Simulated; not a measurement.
# Monolayer Mo2CO2 (M2XT2-fcc type, a generated structure): what a tunnelling microscope would see

Aim: relax monolayer Mo2CO2 (M2XT2-fcc type, a generated structure), then simulate its STM images at several biases.

Method: DFT PBE+D3(BJ), scalar-relativistic, plane waves, PAW.

### 1 Starting point

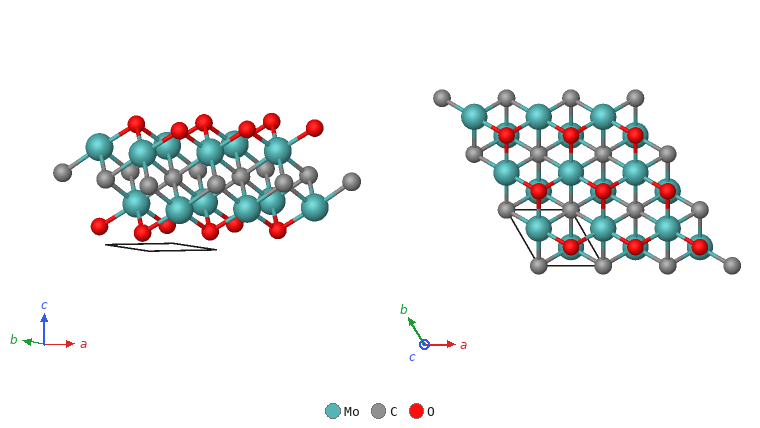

Start, viewed from the side (left, normal up) and from above (right); molybdenum teal, carbon grey, oxygen red; 3×3 surface cells (two deep in side views), with atoms on the cell's edges repeated; the outline under the slab is one cell, and the vacuum is left out.

Coordinates:

```cif
data_structure
_symmetry_space_group_name_H-M 'P-3m1'
_symmetry_Int_Tables_number 164
_cell_length_a 3.0473
_cell_length_b 3.0473
_cell_length_c 24.6646
_cell_angle_alpha 90.000
_cell_angle_beta 90.000
_cell_angle_gamma 120.000
_cell_volume 198.35
loop_
_atom_site_label
_atom_site_type_symbol
_atom_site_symmetry_multiplicity
_atom_site_Wyckoff_symbol
_atom_site_fract_x
_atom_site_fract_y
_atom_site_fract_z
_atom_site_occupancy
Mo1 Mo 2 d 0.33333 0.66667 0.54982 1
C1 C 1 b 0.00000 0.00000 0.50000 1
O1 O 2 d 0.66667 0.33333 0.59456 1
```

Free-standing sheet.

### 2 Relaxing the sheet and its cell in the plane

File input.yaml:

```yaml
crystal:
  lattice:
    - [3.04732, 0.0, 0.0]
    - [-1.52366, 2.63905653, 0.0]
    - [0.0, 0.0, 24.6645834227]
  atoms:
    - { symbol: Mo, position: [0.33333333, 0.66666667, 0.5498200953], spin: 1.0 }
    - { symbol: Mo, position: [0.66666667, 0.33333333, 0.4501799047], spin: 1.0 }
    - { symbol: C, position: [0.0, 0.0, 0.5] }
    - { symbol: O, position: [0.66666667, 0.33333333, 0.5945603529] }
    - { symbol: O, position: [0.33333333, 0.66666667, 0.4054396471] }
basis:
  ecutwfc: 420.0
  fft_grid_basis: typed
kpoints:
  mp_grid: { grid: [12, 12, 1] }
hamiltonian:
  xc: pbe
  dispersion: d3bj
  pseudopotentials: { kind: paw }
scf:
  occupations: { method: gaussian, width: 0.05 }
output:
  forces: true
  eigenvalues: true
  populations: true
  stress: true
efield:
  axis: 3
  dipole_correction: true
  ramp_width: 0.04
magnetization:
  spin_polarized: true
relax:
  adjacent_minimum: "off"
  f_tol: 0.02
  max_steps: 60
  cell: { fix: [c, alpha, beta], stress_tol: 0.05 }
```

Run with:

```sh
dft run input.yaml --threads 1 --pin off --max-ram 2211MiB --backend cpu --events-out ev --progress --plain --runs-dir out
```

The program printed:

```text
Warning: RAYON_NUM_THREADS=1 ignored (pool sized by the plan → 1); use --threads N
Engine: dft, aarch64-unknown-linux-gnu
Pseudopotentials: kind: paw
Pseudopotential: Mo, paw, valence charge 14, recommended cutoff 420 eV (normal), Mo.paw
Pseudopotential: C, paw, valence charge 4, recommended cutoff 420 eV (normal), C.paw
Pseudopotential: O, paw, valence charge 6, recommended cutoff 420 eV (normal), O.paw
Functional definition: PBE
  parameter kappa = 0.804
  parameter beta = 0.06672455060314922
  exchange = pbe_x(kappa = kappa, mu = beta*pi^2/3)
  correlation = pbe_c(beta = beta)
Crystal: 5 atoms, lattice volume = 198.354 Å³
Basis set: ecut = 420 eV, 3839 PW (Γ), exchange–correlation on 48×48×360 points (8 copies of the dense FFT grid, shifted against one another)
Bands: 28, of which v1, the nominal top of the filled ones, is band 22 counted from 1 (21 counted from 0)
Symmetry: 6 space group operations
k-points: 19 of 144 (time reversal used)
Non-local potential: Mo, projectors of the file, l = 0: 3, l = 1: 2, l = 2: 2, l = 3: 1
Non-local potential: C, projectors of the file, l = 0: 2, l = 1: 2, l = 2: 1
Non-local potential: O, projectors of the file, l = 0: 2, l = 1: 2, l = 2: 1
PAW form: soft (Blöchl's): semilocal exchange-correlation on the pseudo side does not see the compensation charge
PAW one-centre angular grid: Mo, 590 points (default); XC on 64 Gauss nodes
PAW one-centre angular grid: C, 110 points (default); XC on 64 Gauss nodes
PAW one-centre angular grid: O, 110 points (default); XC on 64 Gauss nodes
Initial density: superposition of atomic densities (neutral atoms: chi_scale 0, normalization atom)
Starting moments: Σ|m| = 2 μB on 2 of 5 sites
Initial wavefunctions: pseudopotential atomic-orbital guess
Functional: x = pbe(κ = 0.804, μ = 0.2195149727645171), c = pbe(β = 0.06672455060314922)
SCF iter   1: F=—  HF=-11304.641770 eV  |F-HF|=—  |Δ(HF+E_count)|=         —  Δρ=5.81e-2 (↑5.81e-2 ↓5.28e-2)  dr2=3.09e1  dr2_m=1.15e-1  M=0.940 μB ∫|m|=1.047 μB  β_m=0.57  ethr=3.10e-3  p=0.000 e·Å  D=1.18e-14 V/Å  ΔV_dip=-0.00 eV  dr2_dipole=2.03e-8  V_vac-E_F(+/−)=6.82/6.82 eV  ⟨swp⟩=9.3  Hψ=5922  notcnv=0
Mixer restart at iter 1: flushing history
efield: sawtooth ramp at fractional position 0.9800 (placed from the atoms, in the widest stretch of the axis that holds none; the zero of the levels goes with the place), width 0.0400; the density the first Hamiltonian is built on has a dipole p = 0.000 e·Å; the dipole correction subtracts the counter field D = 1.18e-14 V/Å, which shifts the + side's vacuum level by -0.00 eV against the − side's; the planar-averaged density in the ramp window peaks in size at 3.5e-6 e/Å³
preconditioner: auto → LDOS  [metal: Δε(μ)=0.020 eV  Ē_g=10.347 eV  σ=0.050 eV  W_gap=0.23  n_scr=16 (ndim 8)  ℏωp=14.0 eV  f_vac=0.692  D(μ)=4.36/eV (n_scr^D=14)]
spin=Collinear: LDOS preconditioning applied to the charge; magnetization (m = ρ↑ − ρ↓) channel mixes plain (no charge-response kernel on spin).
SCF iter   2: F=—  HF=-11300.487118 eV  |F-HF|=—  |Δ(HF+E_count)|=    4.15e0  Δρ=3.65e-2 (↑3.65e-2 ↓3.44e-2)  dr2=1.32e1  dr2_m=2.53e-2  M=0.875 μB ∫|m|=0.999 μB  β_m=0.30  ethr=3.10e-3  p=0.000 e·Å  D=1.28e-5 V/Å  ΔV_dip=-0.00 eV  dr2_dipole=5.98e-12  V_vac-E_F(+/−)=6.40/6.40 eV  ⟨swp⟩=4.0  Hψ=3056  notcnv=0  defer=34  κ⁻¹=1.0e0(r=1)
SCF iter   3: F=—  HF=-11298.323378 eV  |F-HF|=—  |Δ(HF+E_count)|=    2.16e0  Δρ=1.11e-2 (↑1.11e-2 ↓1.07e-2)  dr2=3.26e-1  dr2_m=2.18e-2  M=0.856 μB ∫|m|=0.911 μB  β_m=0.69  ethr=3.10e-3  p=0.000 e·Å  D=1.51e-5 V/Å  ΔV_dip=-0.00 eV  dr2_dipole=2.43e-9  V_vac-E_F(+/−)=5.85/5.85 eV  ⟨swp⟩=3.2  Hψ=2971  notcnv=0  defer=34  κ⁻¹=3.2e-3(r=2)
SCF iter   4: F=—  HF=-11298.373276 eV  |F-HF|=—  |Δ(HF+E_count)|=   4.99e-2  Δρ=4.51e-3 (↑4.51e-3 ↓4.48e-3)  dr2=1.26e-1  dr2_m=5.72e-4  M=0.859 μB ∫|m|=0.899 μB  β_m=1.00  ethr=7.40e-4  p=0.000 e·Å  D=6.51e-6 V/Å  ΔV_dip=-0.00 eV  dr2_dipole=6.79e-10  V_vac-E_F(+/−)=6.02/6.02 eV  ⟨swp⟩=3.3  Hψ=2193  notcnv=0  defer=33  κ⁻¹=1.4e-3(r=3)
[... 26 lines left out ...]
[... 84 lines left out ...]
relax step   5: F+E_penalty+E_count = -11298.60941849 eV  Δ(F+E_penalty+E_count) = -3.530e-3 eV  max|allowed force component| = 1.426e-1 eV/Å  Δτ_max = 0.0168 Å  P = +0.290 GPa  Ω = 201.377 Å³  energy of the carried Pulay correction = -2.878e-3 eV  fix = [c, alpha, beta]  reactions: c +0.305 GPa  (12 SCF iters, dr2 threshold 5.00e-7 eV, accepted)
[... 86 lines left out ...]
relax step  10: F+E_penalty+E_count = -11298.61369204 eV  Δ(F+E_penalty+E_count) = -1.782e-4 eV  max|allowed force component| = 1.954e-4 eV/Å  Δτ_max = 0.0000 Å  P = +0.005 GPa  Ω = 201.837 Å³  fix = [c, alpha, beta]  reactions: c -0.004 GPa  stress off target by 8.72e-3 GPa on what of the cell is left free  SCF on the basis re-selected at this cell (its energy is not comparable with the rows above)  (8 SCF iters)
[... 1 line left out ...]
SCF converged after 8 iterations
Stability not checked: this state was not tested for a lower state beside it, because the mixer in use, unlike msr1, does not test its closes by its own steps (another_mixer; see scf.mixing.algorithm and scf.lower_state_search)
Magnetization: -0.0000 μB (22.0000 up, 22.0000 down)
Absolute magnetization: 0.0000 μB (∫|ρ↑−ρ↓|, with the PAW one-centre terms)
Spin contamination: 0.0000 ħ² per cell (⟨S²⟩ above its minimum at these occupations)
Per-site moments (μB) at R_I (Å): [(-3.126038842125711e-8, 0.865141924184976), (-3.445752498321244e-8, 0.8651419636069043), (7.618414804162491e-9, 0.865141924184976), (1.3214037302895356e-8, 0.8666312454733729), (1.2415619114513927e-8, 0.8666312212852623)]
Free energy (F): -11298.613692 eV
Harris-Foulkes:  -11298.613692 eV  (|F-HF|=3.11e-8)
Internal energy: -11298.610734 eV  (E = F + TS)
E sigma→0 (E₀):  -11298.612213 eV
Entropy (-TS):   -0.002958 eV (-0.592 meV/atom)
Fermi energy:    -0.411427 eV
Dipole field:    D = -0.000000 V/Å  (p = -0.000000 e·Å, saw-weighted, corrected)
Work function:   Φ+ = 6.3037 eV   Φ− = 6.3037 eV
Levels:          The Fermi level and band energies are counted from a zero that moves with the ramp; work functions are not
--- Per-component energies (eV) ---
  E_band       = -905.991751
  E_kinetic    = 1321.472273
  E_local      = -56422.587539  (includes V_loc(G=0)·N_el)
  E_nonlocal   = 405.240415
  E_hartree    = 27429.548650
  E_xc         = -563.247853
  E_vxc        = -706.770080  (∫ρ·V_xc dr)
  E_paw        = -6815.321411  (= ΣΔE_a)
  E_vpaw       = -362.449403  (= ΣTr[D̂ρ^β])
  E_aug_tail   = 0.004843  (compensation charges beyond the density's cutoff)
  E_efield     = 0.000000  (sawtooth field / dipole correction)
  E_vefield    = -0.000000  (∫n·V_field dr)
  E_ewald      = 23347.511019
  E_disp       = -1.231130  (pairwise vdW)
  E_smearing   = -0.002958  (= −TS)
  E_closure    = -0.000000  (closes the sum)
  Σ components = -11298.613692   (vs F -11298.613692, Δ=0.00e0)
--- Forces (eV/Å), atoms counted from 1 ---
  atom   1  Mo     0.00000000    -0.00000000    -0.00019303
  atom   2  Mo     0.00000000     0.00000000     0.00019545
  atom   3  C     -0.00000000     0.00000000    -0.00000116
  atom   4  O     -0.00000000    -0.00000000     0.00000661
  atom   5  O     -0.00000000     0.00000000    -0.00000782
  max |Σ_I F_I| component: 5.53e-8 eV/Å
--- Stress (GPa, compression-positive) ---
        0.008725       0.000000      -0.000000
       -0.000000       0.008725       0.000000
       -0.000000       0.000000      -0.003503
  P = ⅓ Tr σ = 0.0046 GPa (0.046 kbar)
--- Band table (eV; the first three rows and the last of 38) ---
[... 4 lines left out ...]
--- Relaxed structure (8 steps of the walk, 7 accepted, 2 SCFs on fresh bases) ---
  F+E_penalty+E_count = -11298.61369204 eV   max|allowed force component| = 1.954e-4 eV/Å   (the final SCF, on the basis selected at the relaxed cell)
  cell:  # Å, volume = 201.8374 Å³
    - [3.073963062961284, -1.0734300715937562e-33, 3.0914916660581426e-81]
    - [-1.536981531480642, 2.662130102819496, 2.3318959463077394e-81]
    - [2.502210274866556e-80, 3.624038287921654e-80, 24.6645834227]
  atoms:
    - { symbol: Mo, position: [0.3333333333333333, 0.6666666666666666, 0.5453109500751486] }
    - { symbol: Mo, position: [0.6666666666666666, 0.3333333333333333, 0.4546890466935806] }
    - { symbol: C, position: [1.2101947842355689e-24, -2.3858323590211264e-32, 0.5000000020201361] }
    - { symbol: O, position: [0.6666666666666666, 0.3333333333333333, 0.5908960170961609] }
    - { symbol: O, position: [0.3333333333333333, 0.6666666666666666, 0.4091039841149742] }
--- Löwdin populations: 5 sites ---
  site symbol       q [e]    m [muB]
     0     Mo     12.9721    -0.0000
     1     Mo     12.9721    -0.0000
     2      C      4.6537     0.0000
     3      O      6.5969     0.0000
     4      O      6.5969     0.0000
  spilling = 0.004732 (of n_electrons = 44.000000)
```

Run time: 12 min. Hardware: 1 thread of Arm Neoverse N1, shared host; peak memory 0.52 GiB.

Step by step:

```csv
step,E - E(step 1) (eV/cell),largest force component (eV/Å)
1,0.0000,1.1137
2,-0.1449,1.0411
3,0.5619,4.8848
4,-0.1896,0.2973
5,-0.1931,0.1426
6,-0.1939,0.0377
7,-0.1939,0.0035
8,-0.1973,0.0037
9,-0.1972,0.0002
10,-0.1974,0.0002
```

Step 1 is the start. Steps 8, 10 each repeat the geometry before them on a plane-wave basis chosen anew, so the energy can jump there without any move. Step 3 was tried and not accepted.

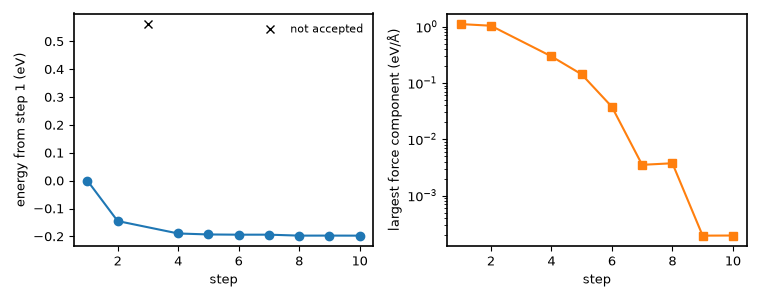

Energy and largest force along the relaxation.

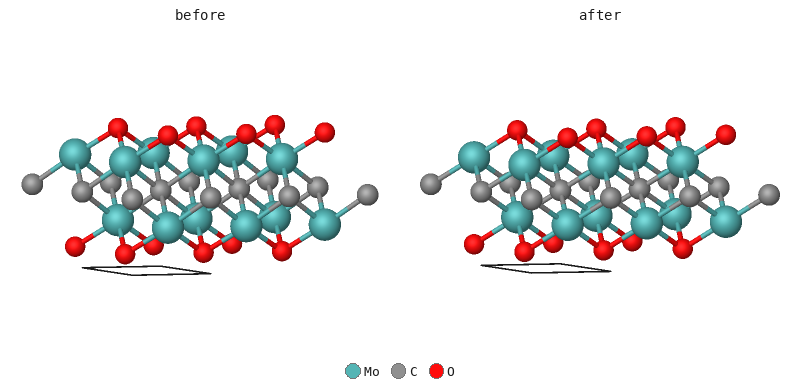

Before and after, at one scale.

|  | before | after | change |
| --- | --- | --- | --- |
| a (Å) | 3.047 | 3.074 | +0.9 % |
| b (Å) | 3.047 | 3.074 | +0.9 % |
| γ (°) | 120.00 | 120.00 | -0.0 % |
| thickness between outer atoms (Å) | 4.665 | 4.484 | -3.9 % |

A dipole layer in the vacuum cancels the field that periodic copies would set up if the slab's two faces differ.

Read from this run: work function 6.30 eV.

### 3 The cell for the images

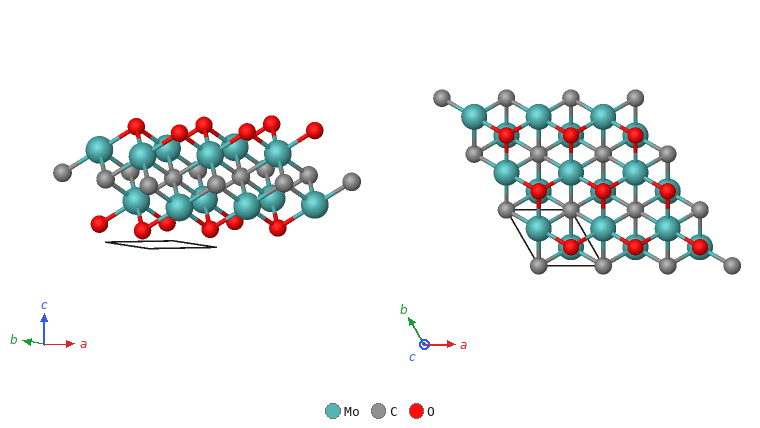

Clean surface before relaxation, seen from the side (left, normal up) and from above (right); molybdenum teal, carbon grey, oxygen red. 3×3 surface cells are drawn (two deep in side views), with atoms on the cell's edges repeated; the outline under the slab is one cell, and the vacuum is left out.

[end of part 1 of 3]
